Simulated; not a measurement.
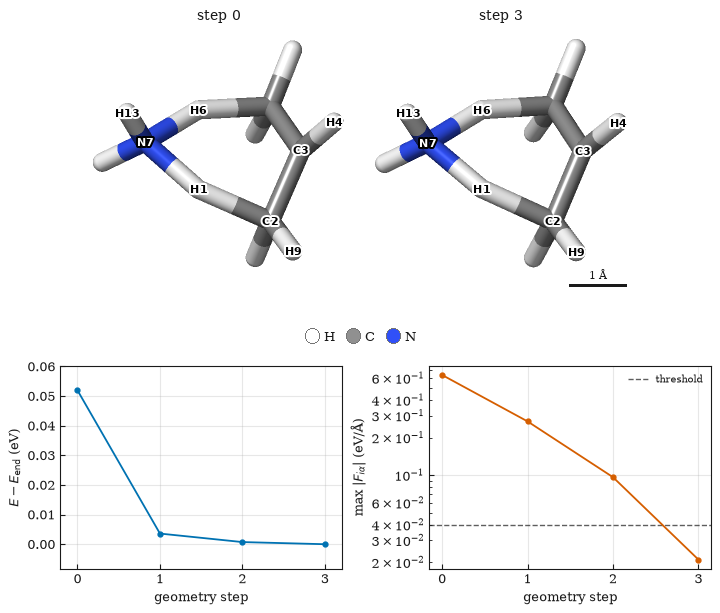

First and last geometry of a constrained relaxation of C3H9N, with the history of the run. The picture is a stick view, seen at a tilt.

The reaction that was planned forms C5–H6, H1–N7 and breaks H1–C2, H6–N7 (atoms numbered from 1 in input order).

Level of theory: RKS PBE0-D4/def2-SVP.

The input:
```yaml
crystal:
  periodic: [false, false, false]
  atoms:
    - {symbol: H, position_ang: [1.007000, -0.282400, -0.204900]}
    - {symbol: C, position_ang: [0.458700, -1.006700, 0.872200]}
    - {symbol: C, position_ang: [-0.844400, -0.728900, 0.440000]}
    - {symbol: H, position_ang: [-1.389300, -1.519100, -0.064000]}
    - {symbol: C, position_ang: [-1.258800, 0.591500, 0.223400]}
    - {symbol: H, position_ang: [-0.180100, 0.822300, -0.653300]}
    - {symbol: N, position_ang: [1.030200, 0.669500, -1.076400]}
    - {symbol: H, position_ang: [0.873400, -0.383600, 1.655200]}
    - {symbol: H, position_ang: [0.763700, -2.040600, 0.940800]}
    - {symbol: H, position_ang: [-0.974200, 1.335600, 0.957400]}
    - {symbol: H, position_ang: [-2.241200, 0.755600, -0.194300]}
    - {symbol: H, position_ang: [1.654900, 1.427300, -0.867100]}
    - {symbol: H, position_ang: [1.100100, 0.359400, -2.028900]}
basis:
  gaussian: {orbitals: def2-SVP}
hamiltonian: {xc: pbe0, dispersion: d4}
relax: {f_tol: 0.04, max_steps: 150, escape_saddle: false, constraints: [{distance: [4, 5]}, {distance: [0, 6]}, {distance: [0, 1]}, {distance: [5, 6]}]}
```

Run as
```bash
dft run in.yaml --threads 4 --pin off --events-out ev --progress --plain --max-ram 9574MiB
```

Q: What do the curves and the structures tell?

A: It converged. The largest moves after the best rigid fit, 0.069 Å, are those of H8 and H10. Largest moves by element: H 0.069 Å, N 0.025 Å, C 0.021 Å. Some distances before and after: C2–H8 1.083 → 1.100 Å, C2–H9 1.080 → 1.095 Å, N7–H12 1.004 → 1.015 Å. Bond angles that change, for instance: C2–C3–C5 120.7° → 123.0°. Over 3 geometry steps the energy falls by 0.052 eV. The largest force component left free by the constraints goes from 0.63 to 0.021 eV/Å. The run took 6.5 s on 4 threads of Arm Neoverse V1 (shared host).
